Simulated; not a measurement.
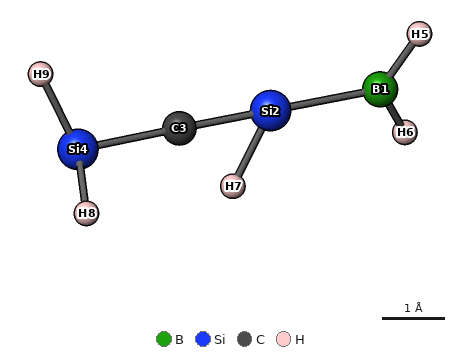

This is the input geometry for a relaxation of CH₅BSi₂. A ball-and-stick model, seen at a tilt.



Computed with RKS PBE-D4/def2-SVP.

Input
```yaml
crystal:
  periodic: [false, false, false]
  atoms:
    - {symbol: B, position_ang: [-0.155798, 2.758908, -1.289695]}
    - {symbol: Si, position_ang: [-0.067660, 0.999020, -0.463751]}
    - {symbol: C, position_ang: [0.004274, -0.466491, 0.220415]}
    - {symbol: Si, position_ang: [0.109945, -2.106067, 0.985445]}
    - {symbol: H, position_ang: [-0.268416, 3.711754, -0.587065]}
    - {symbol: H, position_ang: [-0.095388, 2.833956, -2.475034]}
    - {symbol: H, position_ang: [0.324341, -0.073691, -1.307567]}
    - {symbol: H, position_ang: [1.547311, -2.450689, 1.166077]}
    - {symbol: H, position_ang: [-0.553249, -2.135727, 2.317164]}
basis:
  gaussian: {orbitals: def2-SVP}
hamiltonian: {xc: pbe, dispersion: d4}
relax: {f_tol: 0.03, max_steps: 250}
```

Command:
```bash
dft run in.yaml --threads 2 --pin off --events-out ev --progress --plain --max-ram 4352MiB
```

**What does the optimiser find from here?**

Over 40 accepted moves (43 points after the start) the energy falls by 324.1 kJ/mol. The largest force component goes from 5.8 to 0.018 eV/Å. The line search rejected the trial steps at points 29, 40, 42 of the run, counted from 0. H7 moves most after the best rigid fit: 1.35 Å. By element the largest moves are H 1.35 Å, C 1.14 Å, Si 0.97 Å, B 0.44 Å. Near-neighbour distances that change, for instance: Si2–H7 1.420 → 2.700 Å, Si2–Si4 3.431 → 2.283 Å, C3–H7 1.610 → 1.101 Å, Si2–C3 1.619 → 1.764 Å. New bonds form: C3–H7 (1.61 → 1.10 Å). Bonds break: Si2–H7 (1.42 → 2.70 Å). Among the angles between lasting bonds that change: Si2–C3–Si4 179.2° → 78.4°, B1–Si2–C3 179.9° → 136.6°, C3–Si4–H8 108.5° → 122.6°. The run took 54 s on 2 threads of Arm Neoverse V2 (shared host).

The structure at the end:

```xyz
9

B    -0.1754    2.5920   -0.8849
Si   -0.1873    0.7511   -0.2033
C     0.1940   -0.8511   -0.8352
Si    0.2534   -1.1481    0.9850
H     0.6465    3.3767   -0.4563
H    -1.0283    2.9543   -1.6703
H     0.5505   -1.3249   -1.7634
H     1.5235   -1.5264    1.7049
H    -0.9315   -1.7527    1.6896
```

After the run, drawn alike:

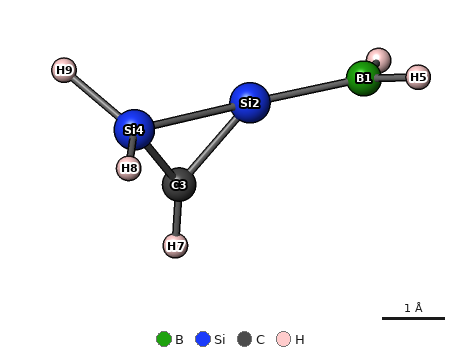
